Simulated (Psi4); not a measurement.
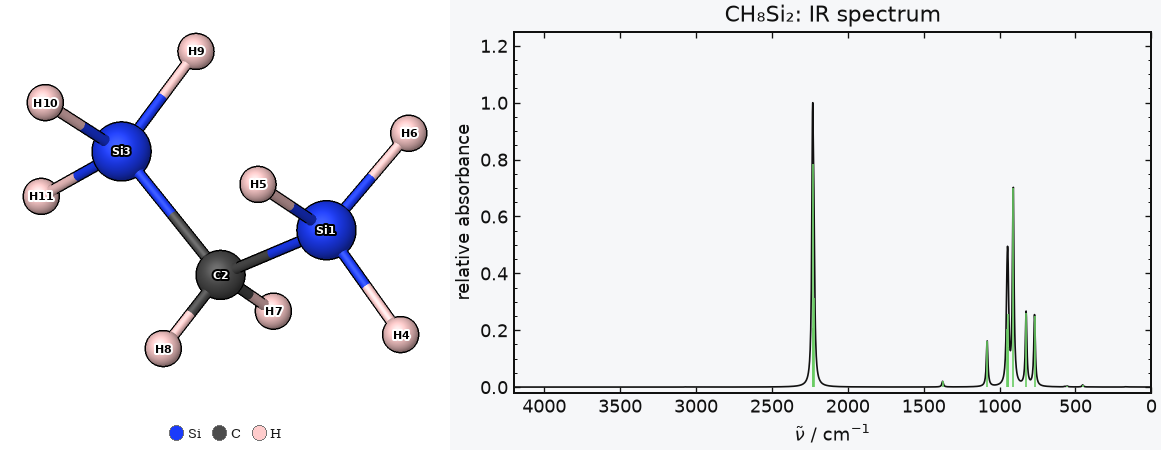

Infrared spectrum of CH₈Si₂, SMILES [SiH3]C[SiH3]. Unscaled harmonic wavenumbers and double-harmonic intensities, PBE0/def2-SVP (dispersion D4) with Psi4 1.11, at a geometry relaxed at this level, isolated molecule. Modes within 2 cm⁻¹ of each other count as one line, with their intensities summed. Lorentzian lines of 12 cm⁻¹ full width. Close modes add up in the curve.

Question: Which lines are the most intense?

Answer: 2232.2 cm⁻¹ (367.3 km/mol), 910.0 cm⁻¹ (327.5 km/mol) and 2222.2 cm⁻¹ (146.5 km/mol).

Question: Which is the highest mode?

Answer: 3135.0 cm⁻¹ (0.0 km/mol), a very weak line.

Question: List the modes.

Answer:
| cm⁻¹ | km/mol |
| --- | --- |
| 94.2 | 0.0 |
| 147.3 | 0.2 |
| 168.8 | 0.5 |
| 452.3 | 3.4 |
| 553.5 | 1.3 |
| 568.7 (×2) | 0.8 |
| 769.4 (×2) | 117.5 |
| 825.0 | 121.6 |
| 910.0 | 327.5 |
| 942.6 | 66.7 |
| 946.7 (×2) | 120.8 |
| 951.6 (×2) | 95.0 |
| 1025.5 | 0.0 |
| 1081.9 | 76.5 |
| 1375.2 | 9.3 |
| 2222.2 | 146.5 |
| 2227.2 (×3) | 98.2 |
| 2232.2 (×2) | 367.3 |
| 3067.4 | 0.2 |
| 3135.0 | 0.0 |

Note: double-zeta basis.

The Psi4 run behind this (11 atoms in its input) took 10 min on one thread of AMD EPYC 7R43 (Zen 3). Command: `psi4 -i calc.inp -o calc.out -n 1`. The host was shared, so the time is rough.
